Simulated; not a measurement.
# Random alloy of the monoclinic HfO2-TiO2 line, x = 0.1875 (96 atoms): from LDA to hybrid functionals

What does exact exchange change in random alloy of the monoclinic HfO2-TiO2 line, x = 0.1875 (96 atoms)?

Main program and level: unnamed code; Kohn-Sham DFT, PBE, PAW (set soft_2), plane waves.

## Step 1: Starting point

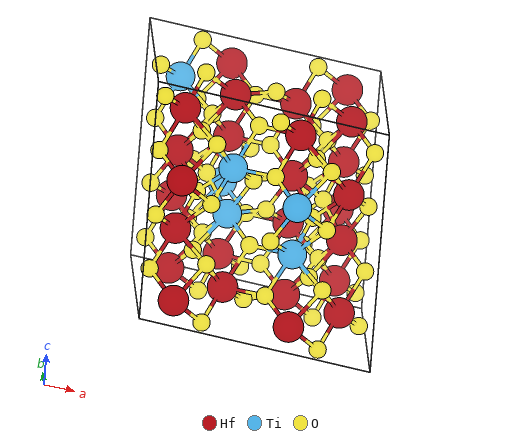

The cell as given, slightly off an axis (hafnium red, titanium blue, oxygen yellow).

The cell holds 96 atoms: 26 Hf, 6 Ti and 64 O. Its edges and angles: a = 10.183 Å, b = 10.282 Å, c = 10.540 Å, α = 90.0°, β = 99.6°, γ = 90.0°. It derives from HfO2 (monoclinic HfO2-TiO2) and TiO2, repeated 2×2×2. Monoclinic HfO2-TiO2: 96 atoms, 6 of 32 Hf sites given to Ti at random, cell and internal coordinates interpolated linearly between the end members (Vegard's rule); not relaxed, displaced by a Gaussian of 0.02 Å. Lattice constants are starting values near those of PBE.

Before any run, some limits are plain. The host structure and its lattice constant were typed by rule, without a check against the phase diagram. Only the Γ point is sampled, in a cell whose shortest periodic width is 10 Å. The levels lack spin–orbit coupling, which is large for the heavy elements here.

## Step 2: Plane-wave single point

The first run fixes the reference, at a cutoff of 420 eV.

input.yaml reads:

```yaml
crystal:
  lattice:
    - [10.18337, 0.0, 0.0]
    - [0.0, 10.28243, 0.0]
    - [-1.75774, 0.0, 10.39238]
  atoms:
    - { symbol: Hf, position: [0.14076, 0.01866, 0.10298] }
    - { symbol: Hf, position: [0.35938, 0.27153, 0.14157] }
    - { symbol: Ti, position: [0.36578, 0.47867, 0.39661] }
    - { symbol: Hf, position: [0.13658, 0.23299, 0.35004] }
    - { symbol: O, position: [0.03674, 0.16525, 0.17568] }
    - { symbol: O, position: [0.46055, 0.41566, 0.07481] }
    - { symbol: O, position: [0.46272, 0.33513, 0.32438] }
    - { symbol: O, position: [0.03942, 0.08575, 0.42447] }
    - { symbol: O, position: [0.22623, 0.37767, 0.23976] }
    - { symbol: O, position: [0.27384, 0.12848, 0.01102] }
    - { symbol: O, position: [0.27391, 0.12023, 0.25868] }
    - { symbol: O, position: [0.22284, 0.36969, 0.48998] }
    - { symbol: Hf, position: [0.13611, 0.02031, 0.60719] }
    - { symbol: Ti, position: [0.36341, 0.26948, 0.64429] }
    - { symbol: Hf, position: [0.3608, 0.48344, 0.8961] }
    - { symbol: Hf, position: [0.1372, 0.23052, 0.85804] }
    - { symbol: O, position: [0.03734, 0.1672, 0.67408] }
    - { symbol: O, position: [0.46219, 0.41378, 0.57583] }
    - { symbol: O, position: [0.46287, 0.33514, 0.82811] }
    - { symbol: O, position: [0.03912, 0.08456, 0.9252] }
    - { symbol: O, position: [0.22319, 0.38144, 0.74099] }
    - { symbol: O, position: [0.27489, 0.12995, 0.50985] }
    - { symbol: O, position: [0.27845, 0.12396, 0.76421] }
    - { symbol: O, position: [0.22159, 0.36819, 0.98903] }
    - { symbol: Hf, position: [0.13817, 0.52155, 0.10461] }
    - { symbol: Hf, position: [0.35855, 0.76925, 0.14759] }
    - { symbol: Ti, position: [0.36263, 0.98163, 0.39557] }
    - { symbol: Hf, position: [0.13749, 0.73051, 0.35479] }
    - { symbol: O, position: [0.03717, 0.66623, 0.17221] }
    - { symbol: O, position: [0.46412, 0.91624, 0.07867] }
    - { symbol: O, position: [0.46523, 0.83436, 0.32578] }
    - { symbol: O, position: [0.03577, 0.58482, 0.42365] }
    - { symbol: O, position: [0.22362, 0.87908, 0.23881] }
    - { symbol: O, position: [0.27728, 0.62813, 0.01236] }
    - { symbol: O, position: [0.27593, 0.62215, 0.25789] }
    - { symbol: O, position: [0.22452, 0.87244, 0.48816] }
    - { symbol: Hf, position: [0.13677, 0.51991, 0.60136] }
    - { symbol: Hf, position: [0.36258, 0.7715, 0.64435] }
    - { symbol: Hf, position: [0.36293, 0.9776, 0.89593] }
    - { symbol: Ti, position: [0.13471, 0.73233, 0.85479] }
    - { symbol: O, position: [0.03737, 0.66449, 0.67595] }
    - { symbol: O, position: [0.46727, 0.91239, 0.57888] }
    - { symbol: O, position: [0.4658, 0.83466, 0.82419] }
    - { symbol: O, position: [0.03849, 0.58365, 0.92234] }
    - { symbol: O, position: [0.22235, 0.88007, 0.74153] }
    - { symbol: O, position: [0.2739, 0.63001, 0.5078] }
    - { symbol: O, position: [0.27701, 0.62109, 0.75964] }
    - { symbol: O, position: [0.22455, 0.87269, 0.99144] }
    - { symbol: Hf, position: [0.63882, 0.02012, 0.10415] }
    - { symbol: Hf, position: [0.86369, 0.2703, 0.14731] }
    - { symbol: Hf, position: [0.86199, 0.47541, 0.398] }
    - { symbol: Ti, position: [0.64201, 0.23101, 0.35381] }
    - { symbol: O, position: [0.53674, 0.16577, 0.17353] }
    - { symbol: O, position: [0.96047, 0.41499, 0.07458] }
    - { symbol: O, position: [0.96365, 0.33342, 0.32745] }
    - { symbol: O, position: [0.53673, 0.08592, 0.42391] }
    - { symbol: O, position: [0.72859, 0.37531, 0.23876] }
    - { symbol: O, position: [0.77719, 0.13392, 0.00952] }
    - { symbol: O, position: [0.77603, 0.12056, 0.26256] }
    - { symbol: O, position: [0.72383, 0.37232, 0.48938] }
    - { symbol: Ti, position: [0.63542, 0.02046, 0.60497] }
    - { symbol: Hf, position: [0.86458, 0.26964, 0.64481] }
    - { symbol: Hf, position: [0.86345, 0.48062, 0.89654] }
    - { symbol: Hf, position: [0.63773, 0.23241, 0.85471] }
    - { symbol: O, position: [0.54096, 0.16816, 0.67477] }
    - { symbol: O, position: [0.95994, 0.41717, 0.57731] }
    - { symbol: O, position: [0.96446, 0.33603, 0.82573] }
    - { symbol: O, position: [0.53927, 0.08291, 0.92726] }
    - { symbol: O, position: [0.72134, 0.37558, 0.73682] }
    - { symbol: O, position: [0.7744, 0.12682, 0.51376] }
    - { symbol: O, position: [0.77523, 0.11839, 0.76214] }
    - { symbol: O, position: [0.72364, 0.36859, 0.99169] }
    - { symbol: Hf, position: [0.63944, 0.519, 0.10671] }
    - { symbol: Hf, position: [0.86267, 0.773, 0.14697] }
    - { symbol: Hf, position: [0.86491, 0.98036, 0.39365] }
    - { symbol: Hf, position: [0.64249, 0.72909, 0.35362] }
    - { symbol: O, position: [0.53571, 0.6656, 0.17397] }
    - { symbol: O, position: [0.96399, 0.91729, 0.07995] }
    [... 12 atom lines left out ...]
    - { symbol: O, position: [0.96489, 0.837, 0.82796] }
    - { symbol: O, position: [0.53845, 0.58229, 0.92183] }
    - { symbol: O, position: [0.72159, 0.8814, 0.73951] }
    - { symbol: O, position: [0.7781, 0.62748, 0.50916] }
    - { symbol: O, position: [0.77571, 0.62279, 0.76012] }
    - { symbol: O, position: [0.72497, 0.87103, 0.99034] }
kpoints:
  mp_grid: { grid: [1, 1, 1] }
hamiltonian:
  xc: pbe
scf:
  occupations: { method: fixed }
output:
  forces: true
  stress: true
  populations: true
  dos:
    method: { smearing: { sigma: 0.08 } }
    de: 0.1
    projected: { site_lists: { Hf: [Hf], O: [O], Ti: [Ti] } }
  eigenvalues: true
  write_density: true
  write_potential: true
  volumetric_format: npy
```

Run with:

```sh
dft run input.yaml --threads 4 --pin off --max-ram 8192MiB --backend cpu --events-out ev --progress --plain --runs-dir out
```

Numbers of over 12 decimals in the logs are rounded to 6 here.

Log:

```text
Engine: dft, x86_64-unknown-linux-gnu
Pseudopotentials: kind: paw
Pseudopotential: Hf, paw, valence charge 26, recommended cutoff 420 eV (normal), Hf.paw
Pseudopotential: Ti, paw, valence charge 12, recommended cutoff 420 eV (normal), Ti.paw
Pseudopotential: O, paw, valence charge 6, recommended cutoff 420 eV (normal), O.paw
[... 5 lines on functional and potentials left out ...]
Crystal: 96 atoms, lattice volume = 1088.184 Å³
Basis set: ecut = 420 eV, 21293 PW (Γ), exchange–correlation on 144×144×144 points (8 copies of the dense FFT grid, shifted against one another)
Bands: 680, of which v1, the nominal top of the filled ones, is band 566 counted from 1 (565 counted from 0)
Symmetry: 1 space group operations
Space group: P1 (ITA 1), of the structure as read, at distance tolerance 1.0e-4 Å
k-points: 1
[... 7 lines on functional and potentials left out ...]
Initial density: superposition of atomic densities (neutral atoms: chi_scale 0, normalization atom), corrected by the library's trained network
Initial wavefunctions: pseudopotential atomic-orbital guess
Functional: x = pbe(κ = 0.804, μ = 0.219515), c = pbe(β = 0.066725)
SCF iter   1: F=—  HF=-460230.093952 eV  |F-HF|=—  |Δ(HF+E_count)|=         —  Δρ=4.79e-3  dr2=4.35e-1  ethr=1.77e-3  ⟨swp⟩=4.0  Hψ=1855  notcnv=0  defer=106
preconditioner: auto → Resta (q_TF=auto, 2.746 Å⁻¹)  ε∞=5.5  [insulator: Δε(μ)=2.256 eV  Ē_g=17.353 eV  n_scr=390 (ndim 8)  ℏωp=36.8 eV  f_vac=0.070  ε∞_Penn≈5.5]
SCF iter   2: F=—  HF=-460230.035359 eV  |F-HF|=—  |Δ(HF+E_count)|=   5.86e-2  Δρ=2.56e-3  dr2=6.73e-2  ethr=3.85e-5  ⟨swp⟩=3.0  Hψ=1329  notcnv=0  defer=107
SCF iter   3: F=—  HF=-460230.030367 eV  |F-HF|=—  |Δ(HF+E_count)|=   4.99e-3  Δρ=1.38e-3  dr2=2.76e-2  ethr=5.95e-6  ⟨swp⟩=3.0  Hψ=1122  notcnv=0  defer=112
SCF iter   4: F=—  HF=-460230.027826 eV  |F-HF|=—  |Δ(HF+E_count)|=   2.54e-3  Δρ=6.40e-4  dr2=6.03e-3  ethr=2.44e-6  ⟨swp⟩=3.0  Hψ=1120  notcnv=0  defer=112
SCF iter   5: F=—  HF=-460230.027160 eV  |F-HF|=—  |Δ(HF+E_count)|=   6.66e-4  Δρ=2.61e-4  dr2=6.90e-4  ethr=5.33e-7  ⟨swp⟩=2.0  Hψ=1119  notcnv=0  defer=112
SCF iter   6: F=—  HF=-460230.027183 eV  |F-HF|=—  |Δ(HF+E_count)|=   2.29e-5  Δρ=1.38e-4  dr2=2.15e-4  ethr=6.09e-8  ⟨swp⟩=2.0  Hψ=1114  notcnv=0  defer=103
SCF iter   7: F=—  HF=-460230.027137 eV  |F-HF|=—  |Δ(HF+E_count)|=   4.59e-5  Δρ=7.50e-5  dr2=6.61e-5  ethr=1.90e-8  ⟨swp⟩=2.0  Hψ=1114  notcnv=0  defer=103
SCF iter   8: F=—  HF=-460230.029954 eV  |F-HF|=—  |Δ(HF+E_count)|=   2.82e-3  Δρ=2.46e-5  dr2=6.07e-6  ethr=5.84e-9  ⟨swp⟩=2.0  Hψ=1217  notcnv=0  defer=103
SCF iter   9: F=—  HF=-460230.029958 eV  |F-HF|=—  |Δ(HF+E_count)|=   4.09e-6  Δρ=1.53e-5  dr2=2.76e-6  ethr=5.36e-10  ⟨swp⟩=2.0  Hψ=1143  notcnv=0  defer=103
SCF iter  10: F=—  HF=-460230.029959 eV  |F-HF|=—  |Δ(HF+E_count)|=   1.06e-6  Δρ=5.58e-6  dr2=4.18e-7  ethr=2.44e-10  ⟨swp⟩=2.0  Hψ=1133  notcnv=0  defer=103
SCF iter  11: F=—  HF=-460230.029959 eV  |F-HF|=—  |Δ(HF+E_count)|=   1.13e-7  Δρ=3.54e-6  dr2=1.55e-7  ethr=8.83e-12  ⟨swp⟩=15.0  Hψ=6203  notcnv=0
SCF iter  12: F=-460230.029959 eV  HF=-460230.029959 eV  |F-HF|=7.68e-9  |Δ(HF+E_count)|=   7.92e-9  Δρ=1.46e-6  dr2=2.84e-8  ethr=8.83e-12  ⟨swp⟩=8.0  Hψ=4223  notcnv=0
SCF 1 converged in 12 iterations: F = -460230.029959 eV  dr2 = 2.84e-8
  greatest PAW one-centre occupation: 0.999 electrons in one spin orbital (limit 2), on the Ti atom at site 60 (counted from 0), in its partial waves of l = 0
SCF converged after 12 iterations
Free energy (F): -460230.029959 eV
Harris-Foulkes:  -460230.029959 eV  (|F-HF|=7.68e-9)
Internal energy: -460230.029959 eV  (E = F + TS)
E sigma→0 (E₀):  -460230.029959 eV
Fermi energy:    13.281930 eV
--- Per-component energies (eV) ---
  E_band       = -1301.029229
  E_kinetic    = 23829.475468
  E_local      = -176964.526376  (includes V_loc(G=0)·N_el)
  E_nonlocal   = -29217.855546
  E_hartree    = 80509.041075
  E_xc         = -13126.253766
  E_vxc        = -13703.877097  (∫ρ·V_xc dr)
  E_paw        = -196507.068565  (= ΣΔE_a)
  E_vpaw       = 33737.523529  (= ΣTr[D̂ρ^β])
  E_aug_tail   = 0.159111  (compensation charges beyond the density's cutoff)
  E_ewald      = -148753.001359
  E_smearing   = -0.000000  (= −TS)
  E_closure    = 0.000000  (closes the sum)
  Σ components = -460230.029959   (vs F -460230.029959, Δ=0.00e0)
--- Forces (eV/Å), atoms counted from 1 ---
  atom   1  Hf    -0.13019120     0.39008840     0.77090201
  atom   2  Hf     0.45063035    -0.44978817     0.81750363
  atom   3  Ti     0.62675911    -0.86575914     0.04541038
  atom   4  Hf     1.13714879    -0.69764923     1.16455582
  atom   5  O     -0.30517812    -0.05943748    -0.70147709
  atom   6  O      0.78949863     0.40415250     0.33776920
  atom   7  O      0.66795770     0.54862910     1.15630028
  atom   8  O     -0.88651466    -0.45747816    -0.23485662
  atom   9  O     -0.15442036     0.69013037     0.16925573
  atom  10  O      0.62802869    -0.09063994    -0.01160953
  atom  11  O      0.85954278    -0.84982379     0.95877442
  atom  12  O      0.91039014     0.53261428     0.11288978
  atom  13  Hf     1.08422196     0.63565573    -0.36448066
  atom  14  Ti     0.17650991     0.43233340     0.28630092
[...]
atom  95  O      0.17762190     0.01504691     0.11603341
  atom  96  O     -0.04131916     0.09495214    -0.11002262
  max |Σ_I F_I| component: 2.15e-5 eV/Å
--- Stress (GPa, compression-positive) ---
        3.955562      -0.209779       0.767843
       -0.209779       3.932735       0.059069
        0.767843       0.059069       4.758734
  P = ⅓ Tr σ = 4.2157 GPa (42.157 kbar)
--- Band table (eV) ---
  k-point 0: bands = ["-47.1206", "-47.0946", "-47.0793", "-47.0597", [... 664 levels ...], "20.9543", "21.0468", "21.1140", "21.1430", "21.2162", "21.2967", "21.3190", "21.3521", "21.3911", "21.4146", "21.4569", "21.4978"]
--- Löwdin populations: 96 sites ---
  site symbol       q [e]
     0     Hf     24.5977
     1     Hf     24.5986
     2     Ti     10.5764
[...]
95      O      6.6813
  spilling = 0.002611 (of n_electrons = 1132.000000)
```

The job ended after 18 s (4 threads of AMD EPYC 9B45 (Zen 5), shared host; peak memory 2.2 GiB).

Read from the output:

```yaml
free_energy: -460230.0300 eV
free_energy_per_atom: -4794.0628 eV/atom
scf_cycles: 12
pressure: 4.216 GPa
r_m_s_force_component: 0.6201 eV/Å
longest_force: 2.543 eV/Å
fermi_energy: 13.28 eV
spacing_of_highest_filled_and_lowest_empty_level: 2.149 eV
spilling_of_the_projection: 0.002611
```

The r.m.s. force component of 0.62 eV/Å and the pressure of 4.2 GPa set the scale for the differences below.

(Part 1 of 3 ends here.)

[Logs are printed without paths, hosts, clocks, repeated set-up lines and the standing remarks that a program may print on its own settings, such as how far it seeks lower states.]

[Hosts, paths, dates, database ids (printed as entryN), source tags and the programs' standing remarks are cut or masked in the printed files.]
